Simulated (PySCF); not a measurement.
## Geometry relaxation of CH$_{5}$B$_{2}$Cl

CH$_{5}$B$_{2}$Cl, SMILES BCBCl, computed with PBE0-D3(BJ)/def2-SVP geometry optimisation, gas phase (PySCF 2.14.0).

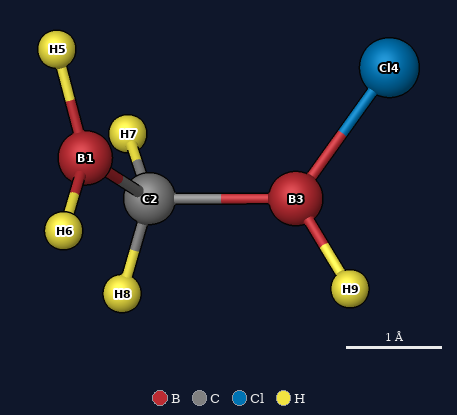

*The input geometry (ball-and-stick view, seen at a tilt; atoms are numbered from 1 in the order of the input).*

Bond lengths as drawn: B–C 1.54 to 1.56 Å, B–Cl 1.73 Å, B–H 1.18 to 1.20 Å and C–H 1.07 to 1.09 Å.

The input
```
{"job": {"xc": "PBE0", "basis": "def2-SVP", "d3": "d3bj", "grid": 1, "shake": 0.01, "kind": "geom"}, "charge": 0, "multiplicity": 1}
B     -1.196940     0.489840    -0.053230
C     -0.140220    -0.615220    -0.236480
B      1.196010    -0.043380     0.341900
Cl     2.353880     0.754570    -0.663240
H     -1.444240     1.251560    -0.941660
H     -1.780170     0.634690     0.960420
H     -0.008090    -0.879730    -1.283140
H     -0.401270    -1.489230     0.331260
H      1.478860    -0.120260     1.510450
```

The first line tells a small driver script what to run in PySCF; the rest is the geometry in Å.

Hardware: 1 CPU thread, shared host.

Run as:
```bash
OMP_NUM_THREADS=1 python <driver script> task.json out
```

What the program printed
```
step   0  E = -550.54525152  max force = 0.014895
step   1  E = -550.54726399  max force = 0.003084
step   2  E = -550.54733304  max force = 0.001610
step   3  E = -550.54736317  max force = 0.001643
step   4  E = -550.54739625  max force = 0.001080
step   5  E = -550.54744717  max force = 0.000873
step   6  E = -550.54751762  max force = 0.001522
step   7  E = -550.54756552  max force = 0.001342
step   8  E = -550.54763053  max force = 0.000861
step   9  E = -550.54764288  max force = 0.000534
step  10  E = -550.54765054  max force = 0.000490
step  11  E = -550.54765110  max force = 0.000341
optimisation converged
```

Trajectory as extended XYZ (Å, eV, eV/Å), 12 frames, from step=0 to step=11
```
9
Properties=species:S:1:pos:R:3:forces:R:3 step=0 energy=-14981.09936
B    -1.1969    0.4898   -0.0532   -0.0197   0.0801  -0.4319
C    -0.1402   -0.6152   -0.2365    0.5385   0.4102  -0.3608
B     1.1960   -0.0434    0.3419   -0.3836  -0.3855   0.3805
Cl    2.3539    0.7546   -0.6632    0.3542   0.2857  -0.3835
H    -1.4442    1.2516   -0.9417   -0.0111   0.2123  -0.2691
H    -1.7802    0.6347    0.9604   -0.3193   0.0503   0.7447
H    -0.0081   -0.8797   -1.2831    0.0963   0.0586  -0.4940
H    -0.4013   -1.4892    0.3313   -0.2136  -0.7262   0.7659
H     1.4789   -0.1203    1.5105   -0.0418   0.0145   0.0482
9
Properties=species:S:1:pos:R:3:forces:R:3 step=1 energy=-14981.15412
B    -0.8522    0.5614    0.0917    0.0292   0.0204   0.0608
C     0.2492   -0.5308   -0.0762   -0.0780  -0.1586  -0.0341
B     1.5350    0.0621    0.5677    0.1316   0.1337  -0.1412
Cl    2.7439    0.8722   -0.4274   -0.1092  -0.0898   0.1151
H    -1.1095    1.3154   -0.8157   -0.0217  -0.0021  -0.0397
H    -1.4290    0.7079    1.1449    0.0107  -0.0236   0.0092
H     0.4168   -0.7798   -1.1345    0.0225   0.0137   0.0173
H    -0.0194   -1.4186    0.5291    0.0091   0.1145  -0.0310
H     1.7506    0.0417    1.7514    0.0058  -0.0081   0.0435
9
Properties=species:S:1:pos:R:3:forces:R:3 step=2 energy=-14981.15600
B    -0.8522    0.5617    0.0917   -0.0140   0.0041   0.0192
C     0.2486   -0.5294   -0.0817    0.0050  -0.0090  -0.0828
B     1.5354    0.0676    0.5608    0.0713   0.0279   0.0267
Cl    2.7612    0.8659   -0.4127   -0.0696  -0.0439   0.0121
H    -1.1284    1.3087   -0.8178   -0.0026  -0.0119  -0.0091
H    -1.4193    0.7040    1.1507    0.0161  -0.0002   0.0093
H     0.4158   -0.7831   -1.1383    0.0083   0.0085   0.0027
H    -0.0191   -1.4088    0.5306    0.0032   0.0228   0.0092
H     1.7433    0.0450    1.7477   -0.0176   0.0017   0.0128
9
Properties=species:S:1:pos:R:3:forces:R:3 step=3 energy=-14981.15682
B    -0.8499    0.5618    0.0907   -0.0323  -0.0189  -0.0137
C     0.2522   -0.5265   -0.0890    0.0217   0.0845  -0.0326
B     1.5337    0.0704    0.5673   -0.0455  -0.0572   0.0463
Cl    2.7552    0.8511   -0.4136    0.0823   0.0473  -0.0337
H    -1.1414    1.3032   -0.8199    0.0040  -0.0166   0.0173
H    -1.4067    0.6988    1.1559    0.0164   0.0228   0.0065
H     0.4264   -0.7801   -1.1440    0.0040   0.0036   0.0075
H    -0.0180   -1.3996    0.5263   -0.0258  -0.0778   0.0368
H     1.7337    0.0524    1.7574   -0.0247   0.0123  -0.0344
9
Properties=species:S:1:pos:R:3:forces:R:3 step=4 energy=-14981.15772
B    -0.8511    0.5596    0.0907   -0.0026  -0.0075  -0.0018
C     0.2523   -0.5267   -0.0923    0.0276   0.0555  -0.0249
B     1.5330    0.0711    0.5647   -0.0481  -0.0375   0.0493
Cl    2.7641    0.8520   -0.4061    0.0446   0.0203  -0.0296
H    -1.1480    1.2970   -0.8205   -0.0108  -0.0111   0.0051
H    -1.3971    0.7036    1.1607    0.0096   0.0143   0.0012
H     0.4259   -0.7813   -1.1471   -0.0030  -0.0003   0.0011
H    -0.0169   -1.4004    0.5253   -0.0075  -0.0431   0.0102
H     1.7230    0.0567    1.7556   -0.0098   0.0095  -0.0105
9
Properties=species:S:1:pos:R:3:forces:R:3 step=5 energy=-14981.15911
B    -0.8525    0.5555    0.0888    0.0198  -0.0072   0.0249
C     0.2559   -0.5239   -0.1037    0.0317   0.0254  -0.0088
B     1.5300    0.0751    0.5648   -0.0449  -0.0246   0.0346
Cl    2.7870    0.8411   -0.3873   -0.0004  -0.0103  -0.0141
H    -1.1793    1.2784   -0.8226   -0.0178  -0.0086  -0.0158
H    -1.3680    0.7125    1.1719   -0.0016   0.0091  -0.0016
H     0.4311   -0.7806   -1.1572   -0.0091  -0.0051  -0.0067
H    -0.0118   -1.3986    0.5178    0.0110   0.0083  -0.0304
H     1.6930    0.0721    1.7586    0.0113   0.0129   0.0179
9
Properties=species:S:1:pos:R:3:forces:R:3 step=6 energy=-14981.16102
B    -0.8566    0.5449    0.0865    0.0546  -0.0049   0.0128
C     0.2672   -0.5120   -0.1338    0.0569  -0.0022   0.0652
B     1.5219    0.0854    0.5709   -0.0384  -0.0188  -0.0002
Cl    2.8419    0.8038   -0.3356   -0.0553  -0.0393   0.0047
H    -1.2607    1.2186   -0.8301   -0.0439   0.0078  -0.0259
H    -1.2993    0.7377    1.1960   -0.0157  -0.0057  -0.0134
H     0.4476   -0.7705   -1.1847   -0.0234  -0.0100  -0.0158
H     0.0029   -1.3897    0.4919    0.0286   0.0576  -0.0782
H     1.6204    0.1133    1.7700    0.0366   0.0157   0.0509
9
Properties=species:S:1:pos:R:3:forces:R:3 step=7 energy=-14981.16233
B    -0.8590    0.5407    0.0818    0.0264  -0.0111   0.0241
C     0.2754   -0.5028   -0.1451    0.0423  -0.0012   0.0621
B     1.5199    0.0894    0.5791   -0.0034  -0.0031  -0.0259
Cl    2.8660    0.7810   -0.3114   -0.0599  -0.0362   0.0163
H    -1.3053    1.1903   -0.8332   -0.0208  -0.0025  -0.0295
H    -1.2764    0.7452    1.1989   -0.0175  -0.0054  -0.0043
H     0.4592   -0.7605   -1.1952   -0.0115  -0.0099  -0.0160
H     0.0104   -1.3843    0.4763    0.0140   0.0609  -0.0690
H     1.5951    0.1326    1.7798    0.0302   0.0085   0.0421
9
Properties=species:S:1:pos:R:3:forces:R:3 step=8 energy=-14981.16410
B    -0.8664    0.5352    0.0777   -0.0264  -0.0140  -0.0159
C     0.2871   -0.4862   -0.1510    0.0095   0.0064   0.0355
B     1.5219    0.0947    0.5944    0.0443   0.0011  -0.0365
Cl    2.8868    0.7566   -0.2893   -0.0205  -0.0055   0.0224
H    -1.3469    1.1509   -0.8452   -0.0009   0.0010   0.0015
H    -1.2791    0.7469    1.1952    0.0011  -0.0055   0.0007
H     0.4757   -0.7373   -1.2020    0.0089   0.0040  -0.0013
H     0.0186   -1.3761    0.4543   -0.0141   0.0141  -0.0057
H     1.5876    0.1468    1.7969   -0.0019  -0.0017  -0.0007
9
Properties=species:S:1:pos:R:3:forces:R:3 step=9 energy=-14981.16443
B    -0.8708    0.5318    0.0737   -0.0238  -0.0088  -0.0065
C     0.2916   -0.4806   -0.1516    0.0052   0.0274   0.0048
B     1.5246    0.0971    0.5986    0.0196  -0.0031  -0.0117
Cl    2.8940    0.7530   -0.2801    0.0056   0.0080   0.0053
H    -1.3608    1.1404   -0.8494    0.0085  -0.0058   0.0021
H    -1.2847    0.7414    1.1912    0.0006  -0.0033   0.0030
H     0.4841   -0.7299   -1.2024    0.0088   0.0013  -0.0006
H     0.0201   -1.3716    0.4494   -0.0165  -0.0115   0.0113
H     1.5871    0.1499    1.8016   -0.0080  -0.0041  -0.0077
9
Properties=species:S:1:pos:R:3:forces:R:3 step=10 energy=-14981.16464
B    -0.8783    0.5243    0.0683   -0.0081  -0.0010  -0.0065
C     0.2995   -0.4708   -0.1547    0.0062   0.0252  -0.0099
B     1.5278    0.1031    0.6052   -0.0087  -0.0075   0.0121
Cl    2.9082    0.7511   -0.2600    0.0184   0.0153  -0.0084
H    -1.3832    1.1156   -0.8579    0.0039  -0.0021   0.0042
H    -1.2915    0.7339    1.1861    0.0009  -0.0041  -0.0008
H     0.4990   -0.7168   -1.2051    0.0015  -0.0017   0.0009
H     0.0246   -1.3651    0.4403   -0.0068  -0.0208   0.0143
H     1.5790    0.1563    1.8088   -0.0073  -0.0034  -0.0058
9
Properties=species:S:1:pos:R:3:forces:R:3 step=11 energy=-14981.16466
B    -0.8825    0.5184    0.0636    0.0016   0.0028   0.0035
C     0.3049   -0.4661   -0.1557    0.0002   0.0026  -0.0175
B     1.5293    0.1077    0.6100   -0.0116   0.0010   0.0126
Cl    2.9136    0.7587   -0.2475    0.0070   0.0091  -0.0034
H    -1.3931    1.1024   -0.8639    0.0024  -0.0016   0.0002
H    -1.2989    0.7252    1.1808   -0.0004  -0.0028  -0.0006
H     0.5092   -0.7102   -1.2058    0.0003  -0.0019   0.0008
H     0.0288   -1.3633    0.4358    0.0029  -0.0073   0.0053
H     1.5739    0.1588    1.8138   -0.0024  -0.0018  -0.0008
```

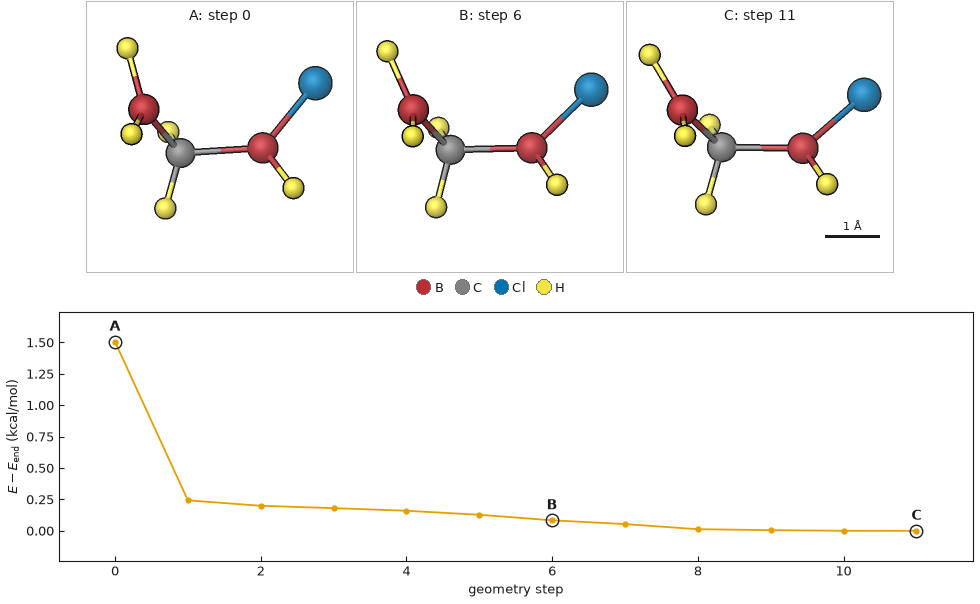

*Frames of the relaxation (ball-and-stick view, seen at a tilt) above the curves, on which the letters mark them (steps are counted from 0).*

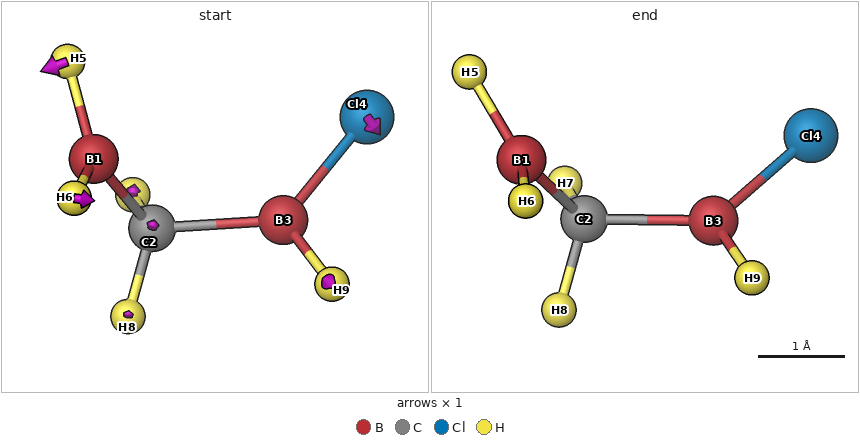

*Before (left) and after (right) the relaxation, at one scale (ball-and-stick view, seen at a tilt). The pink arrows give the displacements, at true length.*

After 11 geometry steps the energy has fallen by 1.51 kcal/mol. Largest force component: 0.77 eV/Å at the start, 0.018 eV/Å at the end. The atom that moves furthest after the best rigid fit is H5 (0.36 Å). Largest moves by element: H 0.36 Å, Cl 0.30 Å, C 0.13 Å, B 0.03 Å. Among the contacts that change: C2–H8 1.074 → 1.109 Å, B1–H6 1.178 → 1.210 Å, B3–Cl4 1.728 → 1.754 Å, B1–C2 1.540 → 1.558 Å. Among the angles that change: B1–C2–H8 110.7° → 104.3°, B3–C2–H8 108.0° → 103.4°, B3–C2–H7 109.9° → 114.0°. (Atoms are counted from 1 in the order of the input.)

Results in brief

- outcome: converged
- total energy: −550.547651 hartree
- dipole moment: 1.16 D
- point group: C1
- wall time: 26 s
- peak memory: 0.35 GiB

Hardware: one thread of Arm Neoverse V1. The machine was shared with other jobs.
